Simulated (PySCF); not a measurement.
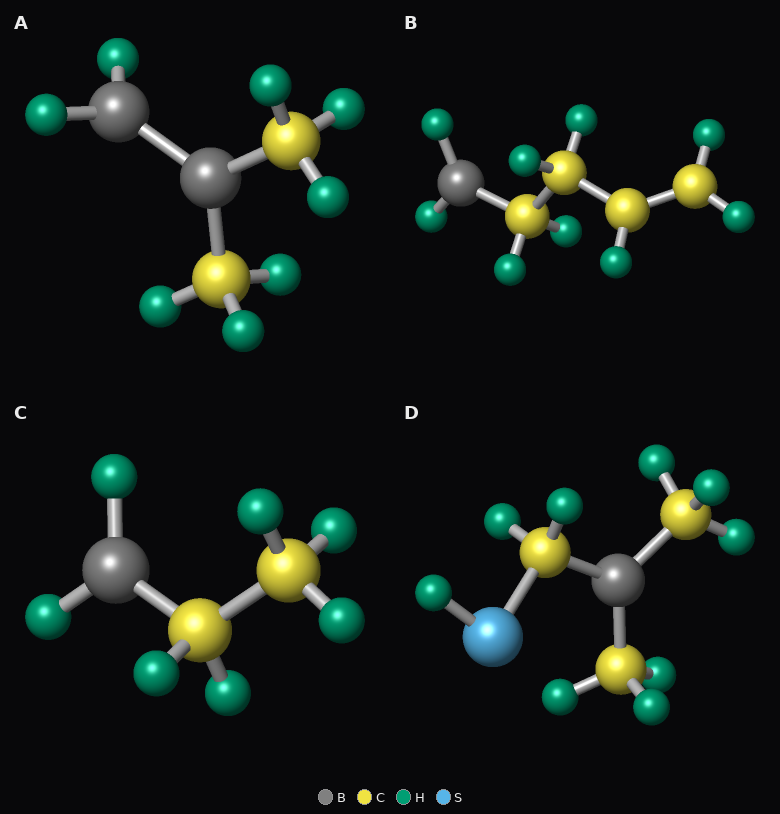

Figure drawn from computed geometries.

```xyz
12
charge 0, multiplicity 1
B    -0.8710    1.5178    0.4434
B    -0.1712    0.0533    0.0709
C    -1.0375   -1.2308   -0.2348
C     1.4037   -0.0920    0.1008
H    -1.0979    2.3454   -0.4162
H    -1.1650    1.8470    1.5743
H    -0.5312   -1.9591   -0.8887
H    -1.1730   -1.7319    0.7440
H    -2.0495   -1.0376   -0.6200
H     1.9815    0.8393    0.1872
H     1.6455   -0.7117    0.9856
H     1.7703   -0.6617   -0.7697
```

**Which panel shows the molecule in this file?**

A. The file holds C2H8B2, `BB(C)C`.

Cost: 4 timed runs behind this (inputs of 10 to 14 atoms) took 12 to 40 s of wall time each, on one thread of Arm Neoverse V1 or Arm Neoverse V2. The hosts were shared, so the times are rough.
